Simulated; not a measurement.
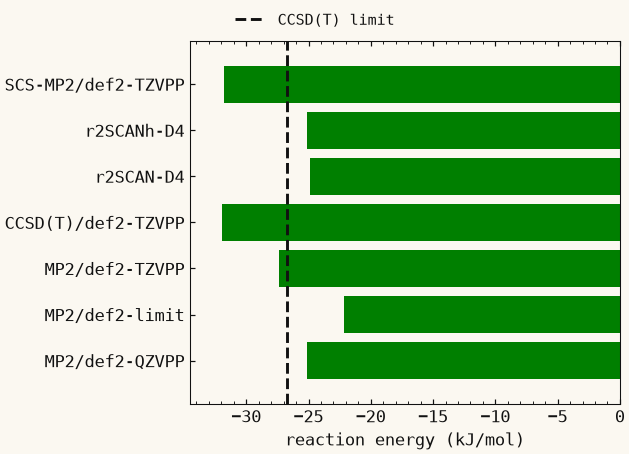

Electronic reaction energy of SiH₂Br₂ (Br[SiH2]Br) + SiH₄O (O[SiH3]) → Si₂H₅OBr ([SiH3]O[SiH2]Br) + HBr (Br) (SMILES in brackets) at several levels (functionals in def2-TZVPP unless a basis is named), isolated molecules at PBE0-D4 triple-zeta geometries, minima by their frequencies, no zero-point or thermal terms. The line is frozen-core CCSD(T) at the basis limit (MP2 extrapolated from triple and quadruple zeta, plus CCSD(T) less MP2 in a smaller set). The distance of SCS-MP2/def2-TZVPP, CCSD(T)/def2-TZVPP, MP2/def2-TZVPP and MP2/def2-QZVPP to the limit includes basis error. The limit lies 5.2 kJ/mol from CCSD(T)/def2-TZVPP, so the line itself is uncertain by a part of that.

What range do the values span, the line included?

Answer. From −32.0 kJ/mol (CCSD(T)/def2-TZVPP) to −22.2 kJ/mol (MP2/def2-limit).

What do zero-point energy and temperature add?

Answer. Zero-point change −8.4 kJ/mol; at 298.15 K and 1 bar the CCSD(T) limit plus thermal terms gives an enthalpy of reaction of −32.6 and a free energy of −34.6 kJ/mol (harmonic PBE0-D4 modes, ideal gas).

Note: no scalar relativity up to krypton; outer-core shells are correlated without core-valence functions, which makes the correlated values less sure; one conformer of each flexible molecule.
